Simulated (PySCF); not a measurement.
C3O2: excited-state calculation

The run: excited-state calculation of C3O2 (Carbon suboxide), SMILES O=C=C=C=O. Method and program: TDDFT PBE0/aug-cc-pVTZ, vertical, gas phase, core orbitals frozen in the response (PySCF 2.14.0).

The geometry comes from this level: PBE0-D3(BJ)/def2-TZVP.

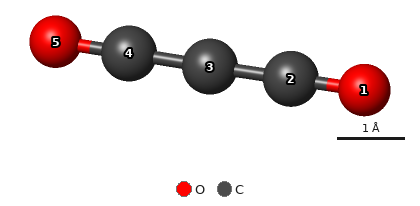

The input geometry (ball-and-stick view, seen at an oblique angle; atoms are numbered from 1 in the order of the input). Bond lengths as drawn: C–C 1.27 Å and C–O 1.16 Å.

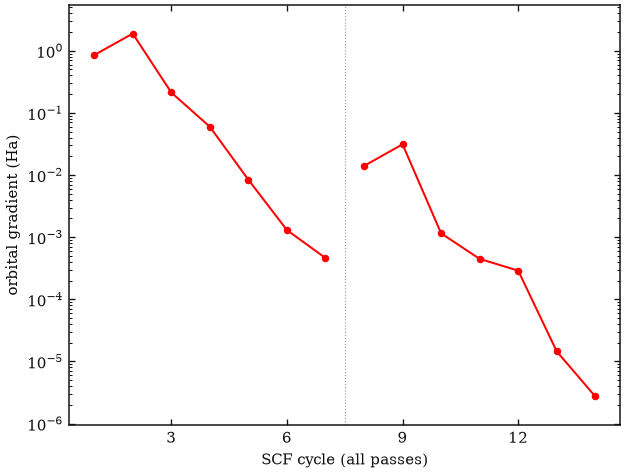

Convergence of the self-consistent field: orbital gradient against the SCF cycle. The dotted line marks the change from a coarse to the final integration grid. The first 7 cycles use a coarse grid, the final grid takes over at cycle 8, and the field converges after 14 cycles in all.

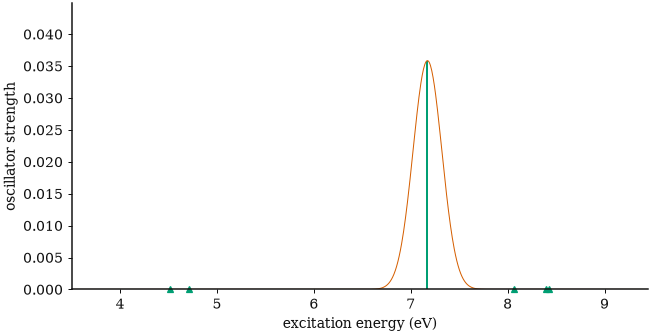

Computed excitations as sticks (degenerate states added up, dark ones marked on the axis), with a Gaussian envelope of 0.35 eV full width at half maximum, scaled to the tallest. Of the 10 states the lowest lies at 4.51 eV (f = 0.000); the strongest line is at 7.17 eV, or 173 nm (f = 0.036, summed over 2 states that lie within 0.004 eV).

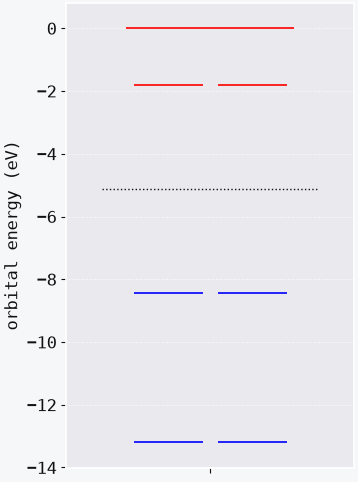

Orbital energies near the frontier; the dotted line parts filled from empty levels, and levels within 0.02 eV of each other stand side by side. Highest filled −8.43 eV, lowest empty −1.82 eV, 6.61 eV apart.

These pictures come from the run below.

### Input
```
{"job": {"kind": "uv", "xc": "PBE0", "basis": "aug-cc-pVTZ", "ip": false, "dynamic": true}, "charge": 0, "multiplicity": 1}
O     -1.958669    -0.270709     1.418539
C     -1.022574    -0.147806     0.752485
C      0.007847    -0.013997     0.018789
C      1.036136     0.133084    -0.715489
O      1.970290     0.265283    -1.382482
```

The first line tells a small driver script what to run in PySCF; the rest is the geometry in Å.

Run as:
```bash
OMP_NUM_THREADS=1 python <driver script> task.json out
```

### The program's output
```
coarse grid: 5432 points
cycle   1  E = -264.4036031396  dE =  1.173e+00  |g| = 8.508e-01  |ddm| = 8.117e+00
cycle   2  E = -263.8921314307  dE =  5.115e-01  |g| = 1.887e+00  |ddm| = 3.418e+00
cycle   3  E = -264.5263315366  dE = -6.342e-01  |g| = 2.131e-01  |ddm| = 2.075e+00
cycle   4  E = -264.5364746891  dE = -1.014e-02  |g| = 5.984e-02  |ddm| = 5.579e-01
cycle   5  E = -264.5372098966  dE = -7.352e-04  |g| = 8.405e-03  |ddm| = 1.091e-01
cycle   6  E = -264.5372258421  dE = -1.595e-05  |g| = 1.302e-03  |ddm| = 2.251e-02
cycle   7  E = -264.5372260923  dE = -2.502e-07  |g| = 4.618e-04  |ddm| = 2.881e-03
final grid: 56040 points
cycle   8  E = -264.5276303041  dE =  2.217e-06  |g| = 1.399e-02  |ddm| = 2.226e-01
cycle   9  E = -264.5274865385  dE =  1.438e-04  |g| = 3.122e-02  |ddm| = 5.023e-02
cycle  10  E = -264.5276635682  dE = -1.770e-04  |g| = 1.154e-03  |ddm| = 3.642e-02
cycle  11  E = -264.5276638417  dE = -2.735e-07  |g| = 4.467e-04  |ddm| = 2.480e-03
cycle  12  E = -264.5276638672  dE = -2.552e-08  |g| = 2.895e-04  |ddm| = 8.625e-04
cycle  13  E = -264.5276638876  dE = -2.043e-08  |g| = 1.448e-05  |ddm| = 4.199e-04
cycle  14  E = -264.5276638876  dE = -4.013e-11  |g| = 2.731e-06  |ddm| = 2.451e-05
converged SCF energy = -264.5276638876

Static polarisability (au): isotropic 44.193, principal 24.509 24.510 83.559

Singlet excitations
state   eV       nm        f      main configurations
  1   4.5150    274.6   0.00000   H->L+1 0.49, H-1->L 0.49
  2   4.7087    263.3   0.00000   H-1->L+1 0.30, H->L 0.30, H-1->L 0.20
  3   4.7087    263.3   0.00000   H-1->L 0.30, H->L+1 0.30, H->L 0.20
  4   7.1722    172.9   0.01793   H->L+2 0.99
  5   7.1723    172.9   0.01793   H-1->L+2 0.99
  6   8.0659    153.7   0.00000   H->L+3 0.98
  7   8.0660    153.7   0.00001   H-1->L+3 0.98
  8   8.3977    147.6   0.00000   H->L+4 0.43, H-1->L+5 0.43
  9   8.3977    147.6   0.00000   H-1->L+4 0.43, H->L+5 0.43
 10   8.4317    147.0   0.00001   H->L+5 0.46, H-1->L+4 0.46

Triplet excitations (Tamm-Dancoff, eV): 3.8896 4.1439 4.1439 4.5475
```

### Key numbers

| quantity | value |
| --- | --- |
| outcome | converged |
| total energy | −264.527664 hartree |
| HOMO | −8.43 eV |
| LUMO | −1.82 eV |
| dipole moment | 0.00 D |
| mean polarisability | 44.19 a.u. |
| lowest singlet excitation | 4.51 eV |
| hardware | 1 CPU thread, shared host |
| wall time | 30 s |
| peak memory | 0.71 GiB |

Hardware used: one thread of Arm Neoverse N1. The machine was shared with other jobs.
